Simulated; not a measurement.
CmP (space group P-6m2, No. 187): coordinates from a relaxation at fixed volume with DFT PBE, scalar-relativistic, plane waves, PAW; the starting structure was generated, so it need not be a known form of this composition.

```yaml
crystal:
  lattice:
    - [3.96495, 0.00000, 0.00000]
    - [-1.98247, 3.43374, 0.00000]
    - [0.00000, 0.00000, 3.61416]
  atoms:
    - { symbol: Cm, position: [0.00000, 0.00000, 0.00000] }
    - { symbol: P, position: [0.66667, 0.33333, 0.50000] }
```

Describe the stacking along c, with columns A (0, 0), B (1/3, 2/3), C (2/3, 1/3) of the hexagonal mesh.

Cm(A) – P(C) (two layers in 3.61 Å).

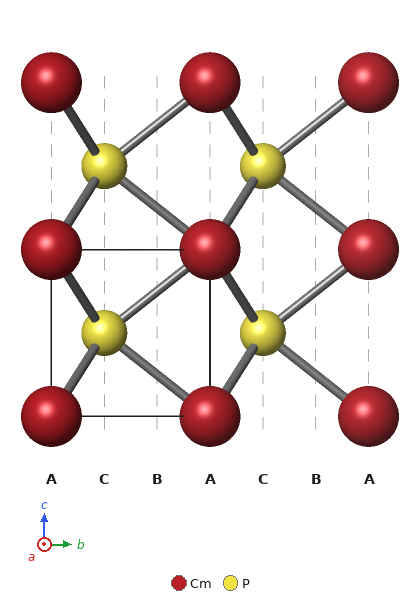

Projection along an edge of the hexagonal mesh, stacking direction c upwards. The dashed lines mark the three columns A (0, 0), B (1/3, 2/3) and C (2/3, 1/3). The sequence starts with the first layer at or above the cell's origin.

The PBE fixed-volume relaxation behind this (2 atoms in its input) needed 57 s (wall time) on 2 threads (processor not recorded). The program was a development build.
